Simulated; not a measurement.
# Cs chain started as a strip of triangles: period, moment and channels by functional

Aim: how far do the period, the moment and the conductance of the Cs chain started as a strip of triangles depend on the functional, the datasets and spin-orbit coupling, and at what cost?

Calculated with an electronic-structure code; DFT PBE, plane waves, PAW; relaxation of a chain's period, in the first sound run; inputs show where later runs differ.

### 1. Starting point

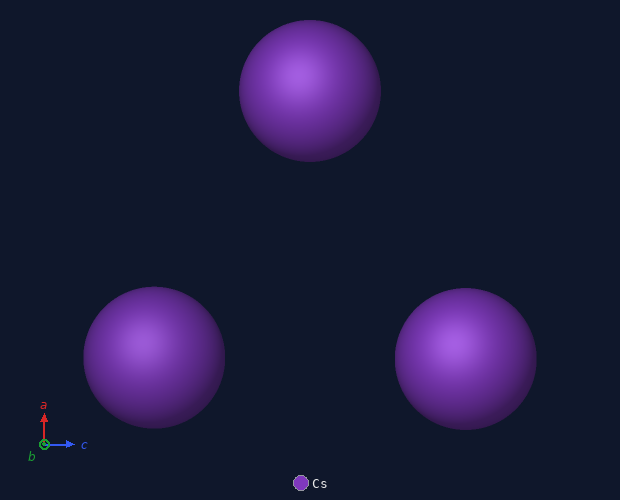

The cell as given, from the side, with the c axis across the page (caesium purple). Some periodic images of atoms are drawn too.

The cell holds 2 atoms: 2 Cs. Its edges and angles: a = 13.500 Å, b = 12.000 Å, c = 4.775 Å, α = 90.0°, β = 90.0°, γ = 90.0°. Vacuum lies along a and b. The structure's axis is c.

### 2. Relaxing the period, level PBE, cutoff 420 eV

Band widths follow the bond lengths, so the chain is relaxed first. The atoms and the third cell vector are free; the box across stays fixed as vacuum. Moments are seeded so that a magnetic state can form if it lies lower. A Fermi-Dirac smearing is set since the result may be a metal. The pressure printed is a third of the stress's trace over the whole box, vacuum included; only the stress along the axis is relaxed.

Input file input.yaml:

```yaml
crystal:
  lattice:
    - [13.5, 0.0, 0.0]
    - [0.0, 12.0, 0.0]
    - [0.0, 0.0, 4.77508]
  atoms:
    - { symbol: Cs, position: [0.348900741, 0.5, 0.0], spin: 0.5 }
    - { symbol: Cs, position: [0.651099259, 0.5, 0.5], spin: 0.5 }
magnetization:
  spin_polarized: true
kpoints:
  mp_grid: { grid: [1, 1, 17] }
scf:
  occupations: { method: fermi_dirac, width: 0.05 }
hamiltonian:
  xc: pbe
relax:
  cell: { fix: [a, b, alpha, beta, gamma] }
  max_steps: 60
```

Command:

```console
$ dft run input.yaml --threads 4 --pin off --max-ram 16384MiB --backend cpu --events-out ev --progress --plain --runs-dir out
```

Numbers of over 12 decimals in the logs are rounded to 6 here.

The log of the run:

```text
Engine: dft, aarch64-unknown-linux-gnu
Pseudopotentials: kind: paw
Pseudopotential: Cs, paw, valence charge 9, recommended cutoff 420 eV (normal), Cs.paw
Functional definition: PBE
  parameter kappa = 0.804
  parameter beta = 0.066725
  exchange = pbe_x(kappa = kappa, mu = beta*pi^2/3)
  correlation = pbe_c(beta = beta)
Crystal: 2 atoms, lattice volume = 773.563 Å³
Basis set: ecut = 420 eV, 15015 PW (Γ), exchange–correlation on 192×162×64 points (8 copies of the dense FFT grid, shifted against one another)
Bands: 14, of which v1, the nominal top of the filled ones, is band 9 counted from 1 (8 counted from 0)
Symmetry: 8 space group operations
Space group: Pmma (ITA 51), of the structure as read, at distance tolerance 9.2e-5 Å
Magnetic group: BNS 51.289 (UNI 387), of the structure as read, at distance tolerance 9.2e-5 Å
k-points: 9 of 17
Non-local potential: Cs, projectors of the file, l = 0: 3, l = 1: 2, l = 2: 2, l = 3: 2
PAW form: soft (Blöchl's): semilocal exchange-correlation on the pseudo side does not see the compensation charge
PAW one-centre angular grid: Cs, 194 points (default); XC on 64 Gauss nodes
Initial density: superposition of atomic densities (neutral atoms: chi_scale 0, normalization atom)
Starting moments: Σ|m| = 1 μB on 2 of 2 sites
Initial wavefunctions: pseudopotential atomic-orbital guess
Functional: x = pbe(κ = 0.804, μ = 0.219515), c = pbe(β = 0.066725)
iter 1 solved again at ethr=1.20e-3 eV; its pass at ethr=3.10e-3 eV (dr2=2.16e-1 eV) is discarded
SCF iter   1: F=—  HF=-11340.810813 eV  |F-HF|=—  |Δ(HF+E_count)|=         —  Δρ=3.69e-3 (↑3.69e-3 ↓2.84e-3)  dr2=2.71e-1  dr2_m=6.87e-2  M=0.096 μB ∫|m|=0.100 μB  β_m=0.30  ethr=1.20e-3  ⟨swp⟩=1.0  Hψ=2344  notcnv=0
preconditioner: auto → LDOS  [metal: Δε(μ)=0.086 eV  Ē_g=1.517 eV  σ=0.050 eV  W_gap=0.39  n_scr=36 (ndim 8)  ℏωp=1.9 eV  f_vac=0.544  D(μ)=2.25/eV (n_scr^D=8)]
spin=Collinear: LDOS preconditioning applied to the charge; magnetization (m = ρ↑ − ρ↓) channel mixes plain (no charge-response kernel on spin).
SCF iter   2: F=—  HF=-11340.826697 eV  |F-HF|=—  |Δ(HF+E_count)|=   1.59e-2  Δρ=2.59e-3 (↑2.59e-3 ↓2.09e-3)  dr2=1.58e-1  dr2_m=3.46e-2  M=0.077 μB ∫|m|=0.080 μB  β_m=0.30  ethr=1.20e-3  ⟨swp⟩=1.7  Hψ=272  notcnv=0
SCF iter   3: F=—  HF=-11340.827182 eV  |F-HF|=—  |Δ(HF+E_count)|=   4.85e-4  Δρ=1.85e-3 (↑1.41e-3 ↓1.85e-3)  dr2=1.57e-2  dr2_m=1.74e-2  M=0.065 μB ∫|m|=0.066 μB  β_m=0.30  ethr=8.76e-4  ⟨swp⟩=3.7  Hψ=483  notcnv=0
SCF iter   4: F=—  HF=-11340.838183 eV  |F-HF|=—  |Δ(HF+E_count)|=   1.10e-2  Δρ=1.18e-3 (↑1.08e-3 ↓1.18e-3)  dr2=6.50e-3  dr2_m=8.81e-3  M=0.053 μB ∫|m|=0.054 μB  β_m=0.30  ethr=8.73e-5  ⟨swp⟩=2.7  Hψ=521  notcnv=0
SCF iter   5: F=—  HF=-11340.842990 eV  |F-HF|=—  |Δ(HF+E_count)|=   4.81e-3  Δρ=8.35e-4 (↑7.64e-4 ↓8.35e-4)  dr2=9.99e-4  dr2_m=4.45e-3  M=0.044 μB ∫|m|=0.045 μB  β_m=0.30  ethr=3.61e-5  ⟨swp⟩=2.1  Hψ=325  notcnv=0
SCF iter   6: F=—  HF=-11340.845605 eV  |F-HF|=—  |Δ(HF+E_count)|=   2.62e-3  Δρ=5.86e-4 (↑5.86e-4 ↓5.48e-4)  dr2=2.39e-4  dr2_m=2.26e-3  M=0.037 μB ∫|m|=0.038 μB  β_m=0.30  ethr=5.55e-6  ⟨swp⟩=2.5  Hψ=456  notcnv=0
SCF iter   7: F=—  HF=-11340.846741 eV  |F-HF|=—  |Δ(HF+E_count)|=   1.14e-3  Δρ=4.17e-4 (↑4.17e-4 ↓3.90e-4)  dr2=7.93e-5  dr2_m=1.15e-3  M=0.032 μB ∫|m|=0.032 μB  β_m=0.30  ethr=1.33e-6  ⟨swp⟩=2.8  Hψ=405  notcnv=0
Mixer restart at iter 7: flushing history
spin-set hold released at iteration 7 (site moments contracting): the magnetisation degrees of freedom join the quasi-Newton model from the next iteration; the mixer history was flushed
SCF iter   8: F=—  HF=-11340.847363 eV  |F-HF|=—  |Δ(HF+E_count)|=   6.22e-4  Δρ=2.96e-4 (↑2.96e-4 ↓2.80e-4)  dr2=4.81e-5  dr2_m=5.86e-4  M=0.027 μB ∫|m|=0.027 μB  β_m=0.65  ethr=4.40e-7  ⟨swp⟩=1.5  Hψ=316  notcnv=0
SCF iter   9: F=—  HF=-11340.848023 eV  |F-HF|=—  |Δ(HF+E_count)|=   6.60e-4  Δρ=1.53e-5 (↑1.26e-5 ↓1.53e-5)  dr2=4.09e-6  dr2_m=1.15e-6  M=0.012 μB ∫|m|=0.012 μB  β_m=0.82  ethr=2.67e-7  ⟨swp⟩=2.0  Hψ=424  notcnv=0
SCF iter  10: F=—  HF=-11340.848095 eV  |F-HF|=—  |Δ(HF+E_count)|=   7.26e-5  Δρ=9.35e-6 (↑7.44e-6 ↓9.35e-6)  dr2=8.77e-7  dr2_m=4.45e-7  M=0.007 μB ∫|m|=0.008 μB  β_m=0.91  ethr=2.27e-8  ⟨swp⟩=2.9  Hψ=409  notcnv=0
SCF iter  11: F=—  HF=-11340.848107 eV  |F-HF|=—  |Δ(HF+E_count)|=   1.20e-5  Δρ=2.77e-6 (↑2.28e-6 ↓2.77e-6)  dr2=2.95e-8  dr2_m=4.28e-8  M=0.002 μB ∫|m|=0.003 μB  β_m=0.96  ethr=5.56e-10  ⟨swp⟩=3.8  Hψ=1068  notcnv=0
SCF iter  12: F=—  HF=-11340.848108 eV  |F-HF|=—  |Δ(HF+E_count)|=   1.03e-6  Δρ=1.30e-6 (↑1.30e-6 ↓1.14e-6)  dr2=3.07e-8  dr2_m=8.99e-9  M=0.001 μB ∫|m|=0.001 μB  β_m=0.98  ethr=1.64e-10  ⟨swp⟩=5.3  Hψ=853  notcnv=0
SCF iter  13: F=—  HF=-11340.848109 eV  |F-HF|=—  |Δ(HF+E_count)|=   2.44e-7  Δρ=5.47e-7 (↑5.47e-7 ↓4.76e-7)  dr2=3.36e-9  dr2_m=1.65e-9  M=0.000 μB ∫|m|=0.001 μB  β_m=0.95  ethr=1.64e-10  ⟨swp⟩=4.8  Hψ=797  notcnv=0
SCF iter  14: F=—  HF=-11340.848109 eV  |F-HF|=—  |Δ(HF+E_count)|=   4.48e-8  Δρ=2.60e-7 (↑2.60e-7 ↓2.14e-7)  dr2=4.54e-10  dr2_m=3.83e-10  M=0.000 μB ∫|m|=0.000 μB  β_m=0.97  ethr=1.87e-11  ⟨swp⟩=3.8  Hψ=663  notcnv=0
SCF iter  15: F=—  HF=-11340.848109 eV  |F-HF|=—  |Δ(HF+E_count)|=   1.49e-8  Δρ=7.03e-8 (↑6.49e-8 ↓7.03e-8)  dr2=3.35e-11  dr2_m=2.81e-11  M=0.000 μB ∫|m|=0.000 μB  β_m=0.99  ethr=2.52e-12  ⟨swp⟩=3.8  Hψ=637  notcnv=0
SCF iter  16: F=-11340.848109 eV  HF=-11340.848109 eV  |F-HF|=8.19e-11  |Δ(HF+E_count)|=   1.00e-9  Δρ=2.83e-8 (↑2.81e-8 ↓2.83e-8)  dr2=3.03e-12  dr2_m=5.43e-12  M=0.000 μB ∫|m|=0.000 μB  ethr=1.00e-12  ⟨swp⟩=2.8  Hψ=508  notcnv=0
WARN: the starting moments were not kept: the SCF closed with an absolute magnetisation of 3.4e-5 μB, where they sum to 1 μB in size (2 sites). That is at most 0.1 of that sum. Measured as dr2_m measures the in/out step, that magnetisation stands 1.6e-11 eV from none, at or under the dr2_threshold of 1.0e-7 eV: it is no larger than a step whose dr2_m would equal this threshold. The system may hold no moment; this SCF [...]
SCF 1 converged in 16 iterations: F = -11340.848109 eV  dr2 = 3.03e-12
  greatest PAW one-centre occupation: 0.932 electrons in one spin orbital (limit 2), on the Cs atom at site 1 (counted from 0), in its partial waves of l = 0
relax step   1: F+E_penalty+E_count = -11340.84810869 eV  Δ(F+E_penalty+E_count) = +0.000e0 eV  max|allowed force component| = 2.135e-1 eV/Å  Δτ_max = 0.0000 Å  P = +0.131 GPa  Ω = 773.563 Å³  fix = [a, b, alpha, beta, gamma]  reactions: a +0.177, b -0.025 GPa  (16 SCF iters, dr2 threshold 1.00e-7 eV, accepted)
Crystal: 2 atoms, lattice volume = 777.704 Å³
[...]
SCF 3 converged in 10 iterations: F = -11340.934715 eV  dr2 = 4.79e-12
  greatest PAW one-centre occupation: 0.931 electrons in one spin orbital (limit 2), on the Cs atom at site 1 (counted from 0), in its partial waves of l = 0
relax step   3: F+E_penalty+E_count = -11340.93471502 eV  Δ(F+E_penalty+E_count) = -6.746e-2 eV  max|allowed force component| = 4.856e-2 eV/Å  Δτ_max = 0.1930 Å  P = +0.035 GPa  Ω = 804.114 Å³  energy of the carried Pulay correction = -1.342e-5 eV  fix = [a, b, alpha, beta, gamma]  reactions: a +0.036, b -0.025 GPa  (10 SCF iters, dr2 threshold 2.00e-7 eV, accepted)
[...]
relax step   4: F+E_penalty+E_count = -11340.94569302 eV  Δ(F+E_penalty+E_count) = -1.098e-2 eV  max|allowed force component| = 8.448e-3 eV/Å  Δτ_max = 0.0835 Å  P = +0.005 GPa  Ω = 819.239 Å³  energy of the carried Pulay correction = -1.988e-5 eV  fix = [a, b, alpha, beta, gamma]  reactions: a -0.005, b -0.025 GPa  (9 SCF iters, dr2 threshold 1.47e-7 eV, accepted)
[...]
relax step   5: F+E_penalty+E_count = -11340.94749391 eV  Δ(F+E_penalty+E_count) = -1.801e-3 eV  max|allowed force component| = 6.033e-3 eV/Å  Δτ_max = 0.0345 Å  P = -0.008 GPa  Ω = 828.056 Å³  energy of the carried Pulay correction = -2.358e-5 eV  fix = [a, b, alpha, beta, gamma]  reactions: a -0.020, b -0.025 GPa  (9 SCF iters, accepted)
[...]
relax step   6: F+E_penalty+E_count = -11340.94779593 eV  Δ(F+E_penalty+E_count) = -3.020e-4 eV  max|allowed force component| = 8.867e-3 eV/Å  Δτ_max = 0.0044 Å  P = -0.012 GPa  Ω = 831.790 Å³  energy of the carried Pulay correction = -2.514e-5 eV  fix = [a, b, alpha, beta, gamma]  reactions: a -0.024, b -0.024 GPa  (7 SCF iters, accepted)
[...]
relax step   7: F+E_penalty+E_count = -11340.94812784 eV  Δ(F+E_penalty+E_count) = -3.319e-4 eV  max|allowed force component| = 9.249e-3 eV/Å  Δτ_max = 0.0060 Å  P = -0.015 GPa  Ω = 836.435 Å³  energy of the carried Pulay correction = -2.707e-5 eV  fix = [a, b, alpha, beta, gamma]  reactions: a -0.025, b -0.024 GPa  (8 SCF iters, accepted)
Basis set: ecut = 420 eV, 16361 PW (Γ), exchange–correlation on 192×162×72 points (8 copies of the dense FFT grid, shifted against one another)
Initial wavefunctions: pseudopotential atomic-orbital guess (no wavefunctions were taken with the density)
iter 1 solved again at ethr=1.60e-6 eV; its pass at ethr=3.10e-3 eV (dr2=2.87e-4 eV) is discarded
SCF iter   1: F=—  HF=-11340.948183 eV  |F-HF|=—  |Δ(HF+E_count)|=         —  Δρ=3.47e-6 (↑3.47e-6 ↓3.47e-6)  dr2=4.24e-8  dr2_m=1.66e-11  M=-0.000 μB ∫|m|=0.000 μB  β_m=0.30  ethr=1.60e-6  ⟨swp⟩=5.0  Hψ=2836  notcnv=0
eigensolver tolerance schedule: the retry pair's looser diagonalisation over-reported the residual by 6776.52 of it (diagonalisation noise at an unbounded share of the residual, at the tolerance the schedule requests for it); recorded, not acted on — ethr = c·dr2/N_el stays at c = 1.0e-1
preconditioner: auto → Resta (q_TF=auto, 1.439 Å⁻¹)  ε∞=2.6  [insulator: Δε(μ)=0.153 eV  Ē_g=1.449 eV  σ=0.050 eV  W_gap=0.59  n_scr=44 (ndim 8)  ℏωp=1.8 eV  f_vac=0.555  D(μ)=2.65/eV (n_scr^D=8)  ε∞_Penn≈2.6  vacuum switching on, ρ_ref=1.5e-4 e/Å³]
spin=Collinear: Resta preconditioning applied to the charge; magnetization (m = ρ↑ − ρ↓) channel mixes plain (no charge-response kernel on spin).
SCF iter   2: F=—  HF=-11340.948226 eV  |F-HF|=—  |Δ(HF+E_count)|=   4.32e-5  Δρ=2.48e-6 (↑2.48e-6 ↓2.48e-6)  dr2=2.16e-8  dr2_m=1.44e-11  M=-0.000 μB ∫|m|=0.000 μB  β_m=0.65  ethr=2.36e-10  ⟨swp⟩=3.3  Hψ=518  notcnv=0
SCF iter   3: F=—  HF=-11340.948233 eV  |F-HF|=—  |Δ(HF+E_count)|=   7.02e-6  Δρ=1.65e-7 (↑1.59e-7 ↓1.65e-7)  dr2=1.30e-9  dr2_m=7.12e-12  M=-0.000 μB ∫|m|=0.000 μB  β_m=0.56  ethr=1.20e-10  ⟨swp⟩=2.8  Hψ=438  notcnv=0
SCF iter   4: F=—  HF=-11340.948232 eV  |F-HF|=—  |Δ(HF+E_count)|=   4.02e-7  Δρ=8.46e-8 (↑8.11e-8 ↓8.46e-8)  dr2=1.75e-10  dr2_m=5.95e-12  M=-0.000 μB ∫|m|=0.000 μB  β_m=0.65  ethr=7.21e-12  ⟨swp⟩=3.8  Hψ=469  notcnv=0
SCF iter   5: F=—  HF=-11340.948232 eV  |F-HF|=—  |Δ(HF+E_count)|=  5.86e-10  Δρ=4.65e-8 (↑4.13e-8 ↓4.65e-8)  dr2=4.58e-11  dr2_m=4.50e-12  M=-0.000 μB ∫|m|=0.000 μB  β_m=0.83  ethr=1.00e-12  ⟨swp⟩=3.0  Hψ=383  notcnv=0
SCF iter   6: F=-11340.948232 eV  HF=-11340.948232 eV  |F-HF|=4.18e-11  |Δ(HF+E_count)|=  5.22e-10  Δρ=1.86e-8 (↑1.55e-8 ↓1.86e-8)  dr2=1.63e-12  dr2_m=2.17e-12  M=-0.000 μB ∫|m|=0.000 μB  ethr=1.00e-12  ⟨swp⟩=7.3  Hψ=1061  notcnv=0
the starting moments were not kept: the SCF closed with an absolute magnetisation of 4.4e-5 μB, where they sum to 1 μB in size (2 sites). That is at most 0.1 of that sum.
SCF 8 converged in 6 iterations: F = -11340.948232 eV  dr2 = 1.63e-12
relax step   8: F+E_penalty+E_count = -11340.94823247 eV  Δ(F+E_penalty+E_count) = -1.046e-4 eV  max|allowed force component| = 9.248e-3 eV/Å  Δτ_max = 0.0000 Å  P = -0.015 GPa  Ω = 836.435 Å³  fix = [a, b, alpha, beta, gamma]  reactions: a -0.025, b -0.024 GPa  stress off target by 4.51e-3 GPa on what of the cell is left free  SCF on the basis re-selected at this cell (its energy is not comparable with the rows above)  (6 SCF iters)
basis re-selected at this cell: Δ(F+E_penalty+E_count) = -1.046e-4 eV, ΔP = +0.000 GPa vs the last step (what re-selecting the basis moved, of the pressure what is left beyond the Pulay correction that the steps carried, after the strain that the cell walked since its last selection, with what the two solves' SCF thresholds leave and, on support functions, any second-order correction that the steps lacked; it is no measure of the basis error at this ecutwfc). The dense FFT grid was sized anew with the basis: this SCF ran on 96×81×36 points, the steps before it on 96×81×32, so part of this shift can come from that change (see relax.cell in the input reference). [rest of the remark cut]
SCF converged after 6 iterations
Magnetization: -0.0000 μB (9.0000 up, 9.0000 down)
Absolute magnetization: 0.0000 μB (∫|ρ↑−ρ↓|, with the PAW one-centre terms)
Spin contamination: 0.0000 ħ² per cell (⟨S²⟩ above its minimum at these occupations)
Per-site moments (μB) at R_I (Å): [(-5.2919041650717935e-6, 2.129812), (-5.291904165004267e-6, 2.129812)]
Free energy (F): -11340.948232 eV
Harris-Foulkes:  -11340.948232 eV  (|F-HF|=4.18e-11)
Internal energy: -11340.926144 eV  (E = F + TS)
E sigma→0 (E₀):  -11340.937188 eV
Entropy (-TS):   -0.022088 eV (-11.044 meV/atom)
Fermi energy:    -0.735815 eV
--- Per-component energies (eV) ---
  E_band       = -244.128694
  E_kinetic    = 280.722089
  E_local      = -1529.467888  (includes V_loc(G=0)·N_el)
  E_nonlocal   = 60.548326
  E_hartree    = 616.836122
  E_xc         = -344.867558
  E_vxc        = -247.900206  (∫ρ·V_xc dr)
  E_paw        = -10133.558599  (= ΣΔE_a)
  E_vpaw       = -41.703277  (= ΣTr[D̂ρ^β])
  E_aug_tail   = -0.000003  (compensation charges beyond the density's cutoff)
  E_ewald      = -291.138635
  E_smearing   = -0.022088  (= −TS)
  E_closure    = 0.000000  (closes the sum)
  Σ components = -11340.948232   (vs F -11340.948232, Δ=0.00e0)
--- Forces (eV/Å), atoms counted from 1 ---
  atom   1  Cs     0.00924828     0.00000000     0.00000000
  atom   2  Cs    -0.00924828     0.00000000    -0.00000000
  max |Σ_I F_I| component: 1.73e-18 eV/Å
--- Stress (GPa, compression-positive) ---
       -0.024566      -0.000000      -0.000000
       -0.000000      -0.024308       0.000000
       -0.000000       0.000000       0.004512
  P = ⅓ Tr σ = -0.0148 GPa (-0.148 kbar)
--- Relaxed structure (7 steps of the walk, 7 accepted, 1 SCFs on fresh bases) ---
  F+E_penalty+E_count = -11340.94823247 eV   max|allowed force component| = 9.248e-3 eV/Å   (the final SCF, on the basis selected at the relaxed cell)
  cell:  # Å, volume = 836.4351 Å³
    - [13.5, 0, 0]
    - [0, 12.0, 0]
    - [0, 0, 5.163180]
  atoms:
    - { symbol: Cs, position: [0.323509, 0.5, 0] }
    - { symbol: Cs, position: [0.676491, 0.5, 0.5] }
```

It took 41 s on 4 threads of Arm Neoverse V1, shared host; peak memory 1.1 GiB.

Step by step:

| step | energy less that of the first step (eV) | largest force component (eV/Å) | pressure (GPa) | volume (Å³) |
| --- | --- | --- | --- | --- |
| 1 | 0.0000 | 0.2135 | 0.13 | 773.56 |
| 2 | -0.0191 | 0.1834 | 0.11 | 777.70 |
| 3 | -0.0866 | 0.0486 | 0.03 | 804.11 |
| 4 | -0.0976 | 0.0084 | 0.00 | 819.24 |
| 5 | -0.0994 | 0.0060 | -0.01 | 828.06 |
| 6 | -0.0997 | 0.0089 | -0.01 | 831.79 |
| 7 | -0.1000 | 0.0092 | -0.02 | 836.44 |
| 8* | -0.1001 | 0.0092 | -0.01 | 836.44 |

Relaxation steps marked * repeat the geometry before them on a plane-wave basis chosen anew for their cell, so energy and pressure can jump there.

The run keeps the 8 symmetry operations that it works with, so distortions that break them were not tested.

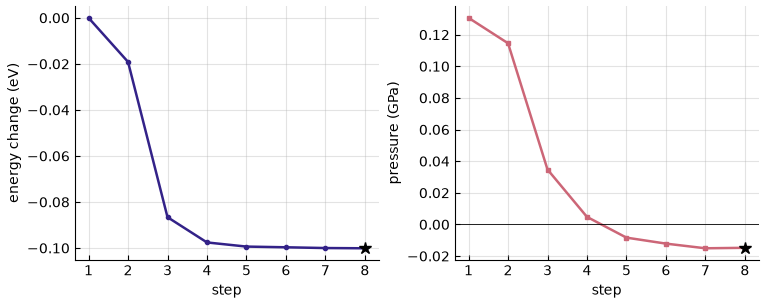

Energy and pressure along the relaxation. Stars mark steps on a basis chosen anew.

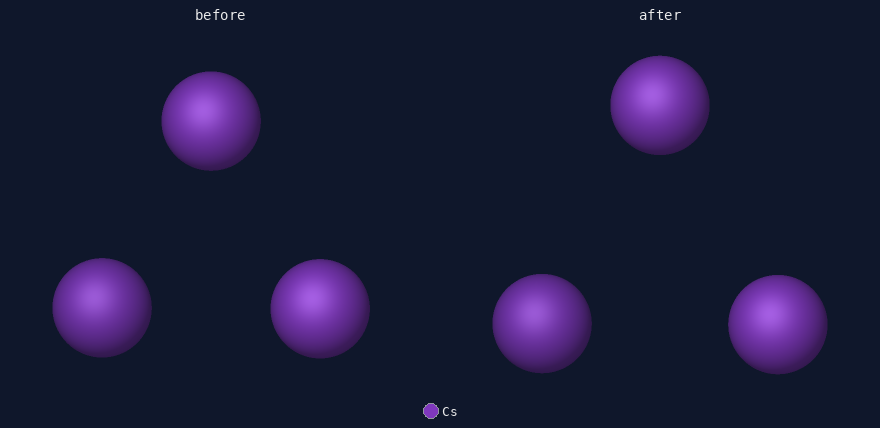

Before and after, at one scale.

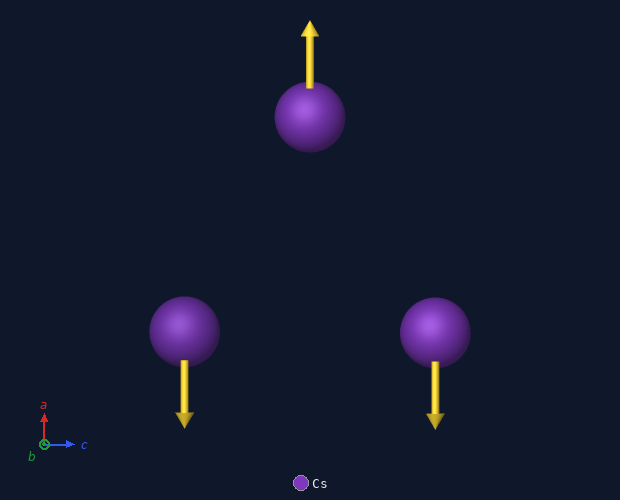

Displacements in the relaxation, exaggerated, measured against the changing cell; the longest in the cell stands for 0.34 Å. Some periodic images of atoms are drawn too.

| cell as run | before | after | change |
| --- | --- | --- | --- |
| c (Å) | 4.775 | 5.163 | +8.1 % |

The atoms that moved most (Å, along periodic axes as changes of fractional coordinates times the final cell, across vacuum about the mean position):

| atom | dx | dy | dz | length |
| --- | --- | --- | --- | --- |
| Cs1 | -0.343 | 0.000 | 0.000 | 0.343 |
| Cs2 | 0.343 | 0.000 | 0.000 | 0.343 |

The relaxed structure:

```xyz
2
Lattice="13.5000 0.0000 0.0000 0.0000 12.0000 0.0000 0.0000 0.0000 5.1632" Properties=species:S:1:pos:R:3
Cs    4.3674    6.0000    0.0000
Cs    9.1326    6.0000    2.5816
```

Numbers from this step:

| Quantity | Value |
| --- | --- |
| energy at zero smearing | -11340.9372 eV |
| cell length along the wire | 5.163 Å |

The cell's length comes to 5.163 Å with no moment.

(Part 1 of 3 ends here.)

[Logs are printed without paths, hosts, clocks, repeated set-up lines and the standing remarks that a program may print on its own settings, such as how far it seeks lower states.]

[Hosts, paths, dates, database ids (printed as entryN), source tags and the programs' standing remarks are cut or masked in the printed files.]
